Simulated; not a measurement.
# Layer-resolved density of states of 2H-WTe₂ under Ga₂S₂

The density of states of 2H-WTe₂ under Ga₂S₂, projected onto the atoms of each layer (PBE-D3(BJ), 18 × 18 k-points in the plane). Symbols along the top name the layers, the dashed line is the valence edge. The brightest or darkest 1 % of values share one colour.

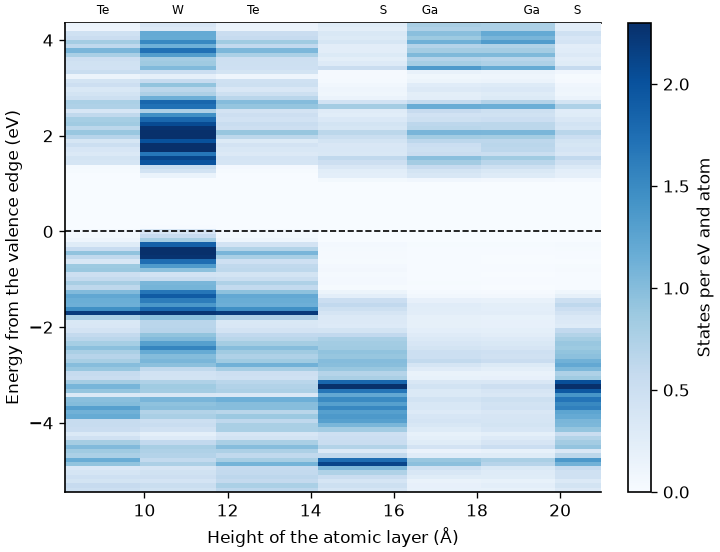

The lower sheet, 2H-WTe₂, has hardly any states from −0.1 to 1.4 eV, the upper one, Ga₂S₂, from −1.4 to 1.2 eV. Both edges of 2H-WTe₂ lie higher, so electrons come to rest in Ga₂S₂ and holes in 2H-WTe₂: a staggered (type-II) alignment. Only some of the empty bands were computed, so the map stops below the last of them and may lack states near its top. Spin–orbit coupling is left out. Both sheets share one cell in the plane, so at least one of them is strained.

Cost of the run (SCF, bands and DOS, PBE-D3(BJ), Ga2Te2WS2, 7 atoms, k-mesh 18×18×1, cutoff 420 eV): 68 s of wall time on 4 threads of Intel Xeon at 2.50GHz (Skylake/Cascade Lake), shared host.
